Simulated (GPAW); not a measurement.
# Work function of 2H-TiBr2 monolayer at several levels, part 2 of 2

Wanted: work functions and dipole of 2H-TiBr2 monolayer, with the cost of each level. Where a layer proves gapped, the work function hangs on where the smearing puts the Fermi level, and the band edges take its place.

GPAW 26.7.0; GPAW, PAW setups; layer in a repeated cell with vacuum, relaxation of atoms and in-plane cell (the session's first sound run).

So far, upper work function (eV): step 3 (the slab's potential, PBE, GPAW) 3.54; step 4 (revPBE) 3.44; step 5 (GPAW, PAW setups) 4.03.

**6. Self-consistent run: xc = "LDA"**

Level of this step: GPAW, PAW setups; slab in vacuum (GPAW).

The same geometry under LDA, to see how far the functional moves the levels against the vacuum.

File run.py:

```python
import json
import numpy as np
from ase import Atoms
from gpaw import GPAW, PW

slab = Atoms(
    ['Br', 'Ti', 'Br'],
    positions=[
        [0.00000, 2.00138, 9.00000],
        [0.00000, 0.00000, 10.69541],
        [0.00000, 2.00138, 12.39083]],
    cell=[[3.46648, -0.0, 0.0], [-1.73324, 3.00206, 0.0], [0.0, 0.0, 21.3908]],
    pbc=[True, True, False])

slab.calc = GPAW(mode=PW(400), xc='LDA', kpts={'size': (9, 9, 1), 'gamma': True},
                 occupations={'name': 'fermi-dirac', 'width': 0.05}, nbands='160%',
                 convergence={'density': 1e-05}, maxiter=200,
                 poissonsolver={'dipolelayer': 'xy'},
                 symmetry={'tolerance': 1e-3}, txt='slab.txt')
result = {}
energy = slab.get_potential_energy()
fermi = slab.calc.get_fermi_level()
v = slab.calc.get_electrostatic_potential().mean((0, 1)) - fermi
n = slab.calc.get_pseudo_density().mean((0, 1))
L = slab.cell[2, 2]
z = np.arange(len(v)) * L / len(v)
low, high = slab.positions[:, 2].min(), slab.positions[:, 2].max()
below, above = np.interp([low - 6.8, high + 6.8], z, v)
slopes = [np.interp(x, z, np.gradient(v, z)) for x in (low - 6.8, high + 6.8)]
eps = np.array([[slab.calc.get_eigenvalues(k, s) for k in range(len(slab.calc.get_ibz_k_points()))]
                for s in range(slab.calc.get_number_of_spins())]) - fermi
top, bottom = eps[eps < 0].max(), eps[eps > 0].min()
dipole = slab.get_dipole_moment()[2]
print(f'energy {energy:.4f} eV, Fermi level {fermi:.4f} eV, dipole {dipole:.5f} e A')
print(f'potential 6.8 A off the faces, from the Fermi level: lower {below:.4f} eV, upper {above:.4f} eV')
print(f'slope of the potential there: lower {slopes[0]:.5f}, upper {slopes[1]:.5f} eV/A')
print(f'nearest levels on the mesh: {top:.4f} and {bottom:.4f} eV')
print('magnetic moment', round(slab.get_magnetic_moment(), 3))
result.update(energy=energy, fermi=fermi, dipole=dipole, below=below, above=above, slopes=slopes, edges=[top, bottom],
              z=z.tolist(), v=v.tolist(), n=n.tolist(), positions=slab.positions.tolist(),
              forces=slab.get_forces(apply_constraint=False).tolist(), moments=slab.get_magnetic_moments().tolist())
json.dump(result, open('result.json', 'w'))
```

The run is started by

```sh
> OMP_NUM_THREADS=1 OPENBLAS_NUM_THREADS=1 python run.py
```

The log of the run:

```text
energy -15.1600 eV, Fermi level -0.6580 eV, dipole 0.00027 e A
potential 6.8 A off the faces, from the Fermi level: lower 3.8072 eV, upper 3.8019 eV
slope of the potential there: lower 0.00001, upper -0.00001 eV/A
nearest levels on the mesh: -0.3491 and 0.4309 eV
magnetic moment 0.0
```

The job ended after 12 s (1 thread of Intel Xeon Platinum 8375C at 2.90GHz (Ice Lake), shared host; peak memory 0.18 GiB).

Numbers from this step:

```
dipole along the normal                    : 2.69e-4 e·Å
levels nearest the Fermi level on the mesh : -0.3491, 0.4309 eV from the Fermi level
upper work function                        : 3.802 eV
lower work function                        : 3.807 eV
upper ionisation energy                    : 4.151 eV
```

The electrostatic potential energy of an electron (without an applied field's), less the Fermi level, planar mean by z:

| z (Å) | electrostatic potential energy of an electron (without an applied field's), less the Fermi level, planar mean (eV) |
| --- | --- |
| 0 | 3.80 |
| 2 | 3.81 |
| 4 | 3.81 |
| 6 | 3.80 |
| 8 | 1.60 |
| 10 | -4.79 |
| 12 | -10.1 |
| 14 | 3.49 |
| 16 | 3.80 |
| 18 | 3.80 |
| 20 | 3.80 |

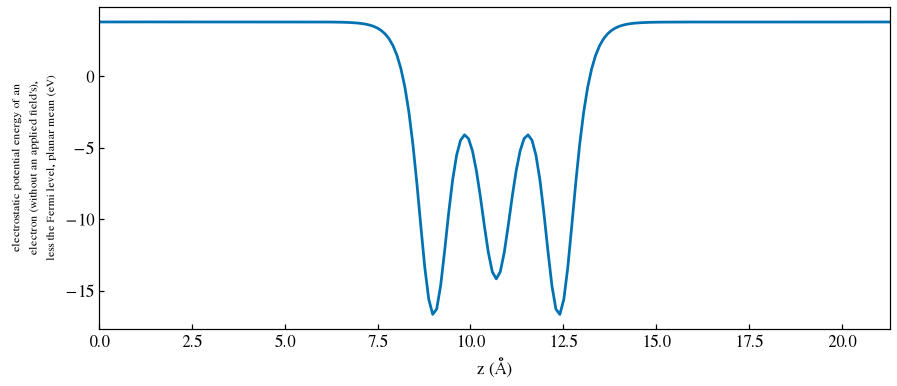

Electrostatic potential energy of an electron (without an applied field's), less the Fermi level, planar mean, plotted against z.

The highest filled level lies 0.349 eV under the Fermi level, so the ionisation energy from the upper face is 3.802 + 0.349 = 4.151 eV, against 3.895 eV in the base run.

**7. OptPBE vdW: xc = "optPBE-vdW"**

The same geometry under optPBE-vdW, to see how far the functional moves the levels against the vacuum (the van der Waals functionals take revPBE setups).

Edit run.py of step 6 so:

```diff
@@ -14,3 +14,3 @@
 
-slab.calc = GPAW(mode=PW(400), xc='LDA', kpts={'size': (9, 9, 1), 'gamma': True},
+slab.calc = GPAW(mode=PW(400), xc='optPBE-vdW', kpts={'size': (9, 9, 1), 'gamma': True},
                  occupations={'name': 'fermi-dirac', 'width': 0.05}, nbands='160%',
```

The log of the run:

```text
energy -44.6691 eV, Fermi level -0.6208 eV, dipole 0.00027 e A
potential 6.8 A off the faces, from the Fermi level: lower 3.8357 eV, upper 3.8304 eV
slope of the potential there: lower 0.00001, upper -0.00001 eV/A
nearest levels on the mesh: -0.3456 and 0.4285 eV
magnetic moment 0.0
```

Wall time 24 s (1 thread); peak memory 0.32 GiB.

This step gave:

* dipole along the normal: 2.70e-4 e·Å
* levels nearest the Fermi level on the mesh: -0.3456, 0.4285 eV from the Fermi level
* upper work function: 3.830 eV
* lower work function: 3.836 eV
* upper ionisation energy: 4.176 eV

The electrostatic potential energy of an electron (without an applied field's), less the Fermi level, planar mean by z:

| z (Å) | electrostatic potential energy of an electron (without an applied field's), less the Fermi level, planar mean (eV) |
| --- | --- |
| 0 | 3.83 |
| 1 | 3.84 |
| 2 | 3.84 |
| 3 | 3.84 |
| 4 | 3.84 |
| 5 | 3.84 |
| 6 | 3.83 |
| 7 | 3.72 |
| 8 | 1.54 |
| 9 | -16.8 |
| 10 | -5.07 |
| 11 | -11.0 |
| 12 | -10.3 |
| 13 | -3.63 |
| 14 | 3.48 |
| 15 | 3.81 |
| 16 | 3.83 |
| 17 | 3.83 |
| 18 | 3.83 |
| 19 | 3.83 |
| 20 | 3.83 |
| 21 | 3.83 |

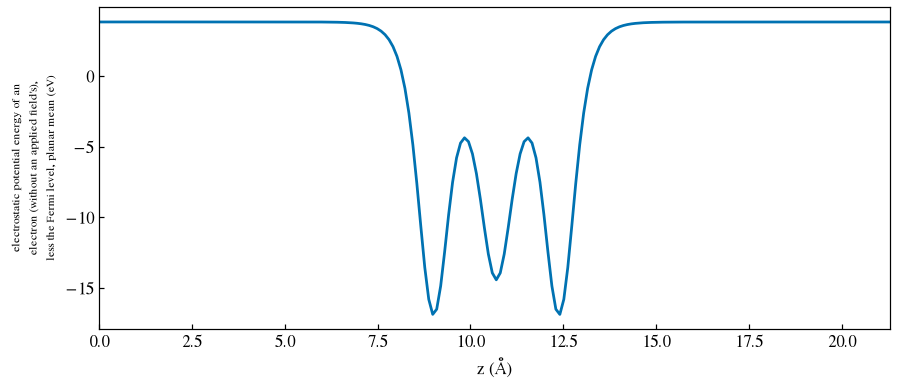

Electrostatic potential energy of an electron (without an applied field's), less the Fermi level, planar mean, plotted against z.

The highest filled level lies 0.346 eV under the Fermi level, so the ionisation energy from the upper face is 3.830 + 0.346 = 4.176 eV, against 3.895 eV in the base run.

**8. Self-consistent run: xc = "RPBE"**

The same geometry under RPBE, to see how far the functional moves the levels against the vacuum.

Edit run.py of step 7 so:

```diff
@@ -14,3 +14,3 @@
 
-slab.calc = GPAW(mode=PW(400), xc='optPBE-vdW', kpts={'size': (9, 9, 1), 'gamma': True},
+slab.calc = GPAW(mode=PW(400), xc='RPBE', kpts={'size': (9, 9, 1), 'gamma': True},
                  occupations={'name': 'fermi-dirac', 'width': 0.05}, nbands='160%',
```

The log of the run:

```text
energy -12.2234 eV, Fermi level -0.2815 eV, dipole 0.00027 e A
potential 6.8 A off the faces, from the Fermi level: lower 3.4464 eV, upper 3.4411 eV
slope of the potential there: lower 0.00001, upper -0.00001 eV/A
nearest levels on the mesh: -0.3552 and 0.4382 eV
magnetic moment 0.0
```

Run time: 14 s. Hardware: 1 thread; peak memory 0.19 GiB.

This step gave:

```yaml
levels_nearest_the_fermi_level_on_the_mesh: -0.3552, 0.4382 eV from the Fermi level
upper_work_function: 3.441 eV
lower_work_function: 3.446 eV
upper_ionisation_energy: 3.796 eV
```

The highest filled level lies 0.355 eV under the Fermi level, so the ionisation energy from the upper face is 3.441 + 0.355 = 3.796 eV, against 3.895 eV in the base run.

**9. Real-space grid: mode = "fd"**

A real-space grid is a second complete basis, so it checks the plane-wave result.

Edit run.py of step 8 so:

```diff
@@ -3,3 +3,3 @@
 from ase import Atoms
-from gpaw import GPAW, PW
+from gpaw import GPAW
 
@@ -14,3 +14,3 @@
 
-slab.calc = GPAW(mode=PW(400), xc='RPBE', kpts={'size': (9, 9, 1), 'gamma': True},
+slab.calc = GPAW(mode='fd', h=0.18, xc='PBE', kpts={'size': (9, 9, 1), 'gamma': True},
                  occupations={'name': 'fermi-dirac', 'width': 0.05}, nbands='160%',
```

The log of the run:

```text
energy -13.3333 eV, Fermi level -3.5499 eV, dipole 0.00030 e A
potential 6.8 A off the faces, from the Fermi level: lower 3.5525 eV, upper 3.5472 eV
slope of the potential there: lower -0.00000, upper 0.00000 eV/A
nearest levels on the mesh: -0.3555 and 0.4383 eV
magnetic moment 0.0
```

Run time: 51 s. Hardware: 1 thread; peak memory 0.38 GiB.

This step gave:

- dipole along the normal: 3.02e-4 e·Å
- levels nearest the Fermi level on the mesh: -0.3555, 0.4383 eV from the Fermi level
- upper work function: 3.547 eV
- lower work function: 3.552 eV
- upper ionisation energy: 3.903 eV

The electrostatic potential energy of an electron (without an applied field's), less the Fermi level, planar mean by z:

| z (Å) | electrostatic potential energy of an electron (without an applied field's), less the Fermi level, planar mean (eV) |
| --- | --- |
| 0 | 3.55 |
| 2 | 3.55 |
| 4 | 3.55 |
| 6 | 3.55 |
| 8 | 1.36 |
| 10 | -5.07 |
| 12 | -10.4 |
| 14 | 3.24 |
| 16 | 3.55 |
| 18 | 3.55 |
| 20 | 3.55 |

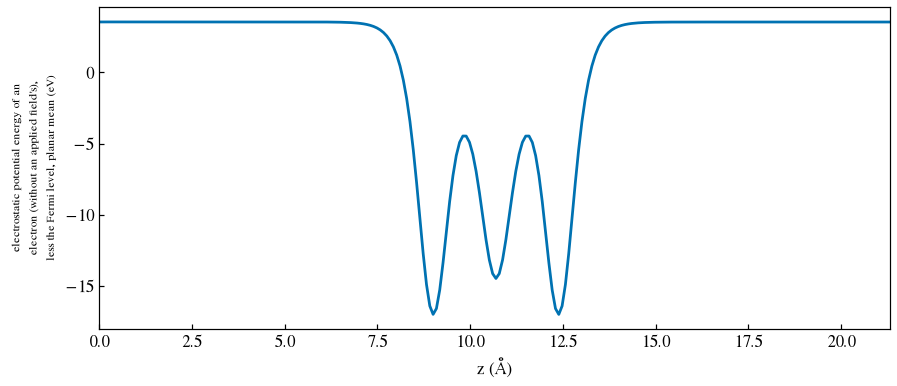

Electrostatic potential energy of an electron (without an applied field's), less the Fermi level, planar mean against z.

The highest filled level lies 0.355 eV under the Fermi level, so the ionisation energy from the upper face is 3.547 + 0.355 = 3.903 eV, against 3.895 eV in the base run.

**10. Atomic orbitals: mode = "lcao"**

Atom-centred orbitals end a few angstrom from the surface, which tests how much the density's tail matters.

Edit run.py of step 9 so:

```diff
@@ -14,4 +14,4 @@
 
-slab.calc = GPAW(mode='fd', h=0.18, xc='PBE', kpts={'size': (9, 9, 1), 'gamma': True},
-                 occupations={'name': 'fermi-dirac', 'width': 0.05}, nbands='160%',
+slab.calc = GPAW(mode='lcao', basis='dzp', h=0.18, xc='PBE', kpts={'size': (9, 9, 1), 'gamma': True},
+                 occupations={'name': 'fermi-dirac', 'width': 0.05}, nbands='120%',
                  convergence={'density': 1e-05}, maxiter=200,
```

The log of the run:

```text
energy -12.7794 eV, Fermi level -3.4171 eV, dipole 0.00030 e A
potential 6.8 A off the faces, from the Fermi level: lower 3.4197 eV, upper 3.4145 eV
slope of the potential there: lower -0.00000, upper -0.00000 eV/A
nearest levels on the mesh: -0.3687 and 0.4528 eV
magnetic moment 0.0
```

It took 50 s on 1 thread; peak memory 0.25 GiB.

Numbers from this step:

| Quantity | Value |
| --- | --- |
| dipole along the normal | 3.01e-4 e·Å |
| levels nearest the Fermi level on the mesh | -0.3687, 0.4528 eV from the Fermi level |
| upper work function | 3.414 eV |
| lower work function | 3.420 eV |
| upper ionisation energy | 3.783 eV |

The highest filled level lies 0.369 eV under the Fermi level, so the ionisation energy from the upper face is 3.414 + 0.369 = 3.783 eV, against 3.895 eV in the base run.

**11. Cost and result by level**

Times are for 1 thread of Intel Xeon Platinum 8375C at 2.90GHz (Ice Lake), shared host. The runs compared:

| no. | run | upper ionisation energy (eV) | time | memory (GiB) |
| --- | --- | --- | --- | --- |
| 1 | pw | 3.895 | 13 s | 0.19 |
| 2 | revPBE | 3.793 | 14 s | 0.19 |
| 3 | vdW DF2 | 4.370 | 24 s | 0.32 |
| 4 | LDA | 4.151 | 12 s | 0.18 |
| 5 | optPBE vdW | 4.176 | 24 s | 0.32 |
| 6 | RPBE | 3.796 | 14 s | 0.19 |
| 7 | fd | 3.903 | 51 s | 0.38 |
| 8 | lcao | 3.783 | 50 s | 0.25 |

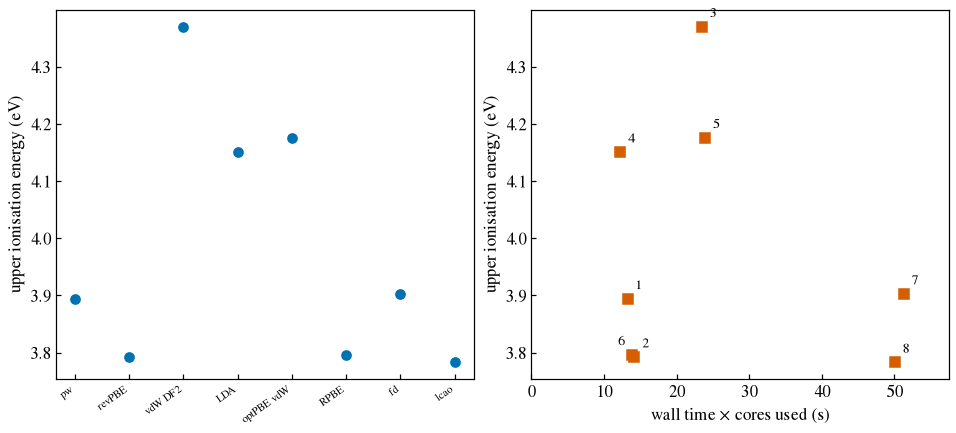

The series as plots; the last panel sets the first result against cost, with the runs numbered as in the table.

**12. Side by side**

Results and costs are gathered.

This step: comparison of work functions, dipole and cost (GPAW 26.7.0).

Ladder, by row:

| step | code | work function, upper (eV) | work function, lower (eV) | dipole (e Å) | wall time (s) | peak memory (GiB) | threads |
| --- | --- | --- | --- | --- | --- | --- | --- |
| pw | GPAW | 3.54 | 3.545 | 2.70e-4 | 13.28 | 0.19 | 1 |
| revPBE | GPAW | 3.436 | 3.441 | 2.70e-4 | 14.2 | 0.19 | 1 |
| vdW-DF2 | GPAW | 4.033 | 4.039 | 2.70e-4 | 23.5 | 0.32 | 1 |
| LDA | GPAW | 3.802 | 3.807 | 2.69e-4 | 12.22 | 0.18 | 1 |
| optPBE-vdW | GPAW | 3.83 | 3.836 | 2.70e-4 | 23.98 | 0.32 | 1 |
| RPBE | GPAW | 3.441 | 3.446 | 2.70e-4 | 13.92 | 0.19 | 1 |
| fd | GPAW | 3.547 | 3.552 | 3.02e-4 | 51.34 | 0.38 | 1 |
| lcao | GPAW | 3.414 | 3.42 | 3.01e-4 | 50.09 | 0.25 | 1 |

**13. A changed run**

One more run, with changed settings.

This step: GPAW, PAW setups; slab in vacuum (GPAW 26.7.0).

Edit run.py of step 10 so:

```diff
@@ -3,3 +3,4 @@
 from ase import Atoms
-from gpaw import GPAW
+from gpaw import GPAW, PW
+from gpaw.external import ConstantElectricField
 
@@ -12,8 +13,8 @@
     cell=[[3.46648, -0.0, 0.0], [-1.73324, 3.00206, 0.0], [0.0, 0.0, 21.3908]],
-    pbc=[True, True, False])
+    pbc=[True, True, True])
 
-slab.calc = GPAW(mode='lcao', basis='dzp', h=0.18, xc='PBE', kpts={'size': (9, 9, 1), 'gamma': True},
-                 occupations={'name': 'fermi-dirac', 'width': 0.05}, nbands='120%',
-                 convergence={'density': 1e-05}, maxiter=200,
-                 poissonsolver={'dipolelayer': 'xy'},
+slab.calc = GPAW(mode=PW(400), xc='PBE', kpts={'size': (9, 9, 1), 'gamma': True},
+                 occupations={'name': 'fermi-dirac', 'width': 0.05}, nbands='160%',
+                 convergence={'density': 1e-05}, maxiter=75,
+                 external=ConstantElectricField(0.1, [0, 0, 1]),
                  symmetry={'tolerance': 1e-3}, txt='slab.txt')
```

The log of the run:

```text
energy -13.2180 eV, Fermi level -0.3844 eV, dipole 0.03932 e A
potential 6.8 A off the faces, from the Fermi level: lower 3.6142 eV, upper 3.4736 eV
slope of the potential there: lower 0.03197, upper 0.03195 eV/A
nearest levels on the mesh: -0.3545 and 0.4371 eV
magnetic moment 0.0
```

It took 40 s on 1 thread; peak memory 0.27 GiB.

The run finished. A setting was moved off its sound value on purpose, so it serves as a test and not as the result.

The fault put into the input: a field without a dipole layer in a repeating cell (field = 0.1, dipole = false and pbc_z = true).

The two runs compared:

| quantity | this run | sound run | difference |
| --- | --- | --- | --- |
| dipole along the normal (e·Å) | 0.039317 | 2.699e-4 | 0.0390 |

One result that differs is the dipole along the normal, 0.0393 e·Å against 2.7e-4 e·Å.

**14. Outcome**

```yaml
work_function_upper_and_lower_face_fermi_level_placed_in_the_gap_by_the_smearing: 3.540 and 3.545 eV
ionisation_energy_from_the_upper_face_highest_filled_level_on_the_mesh: 3.89 eV
electron_affinity_from_the_upper_face_lowest_empty_kohn_sham_level_on_the_mesh: 3.10 eV
dipole_along_the_normal: 2.7e-4 e Å
```

With plane waves and PBE the ionisation energy from the upper face is 3.89 eV and the Kohn-Sham electron affinity 3.10 eV. The levels nearest the Fermi level on the mesh lie 0.792 eV apart, so the slab is gapped there: the smearing puts the Fermi level inside the gap, and from either face the ionisation energy is the work function plus 0.35 eV. Both are Kohn-Sham levels on the mesh, and semilocal gaps are too small, so the affinity tends to come out too large and the ionisation energy too small. Work functions of a gapped slab move with the place of the Fermi level in the gap; over the runs without a planted fault the highest filled level on the mesh lies 3.78 (lcao) to 4.37 eV (vdW-DF2) under the upper vacuum level. The starting lattice was a guess from atomic radii; the relaxation moved it by -4 %. The small printed dipole stands for a step of -4.7 meV from the lower to the upper face, and the probes find -5.3 meV; values this small are near the numerical noise of both. The layer's cell and atoms come from the relaxation; spin-orbit coupling and temperature are left out.

[Logs are printed without paths, hosts, clocks, repeated set-up lines and the standing remarks that a program may print on its own settings, such as how far it seeks lower states.]

[Hosts, paths, dates, database ids (printed as entryN), source tags and the programs' standing remarks are cut or masked in the printed files.]
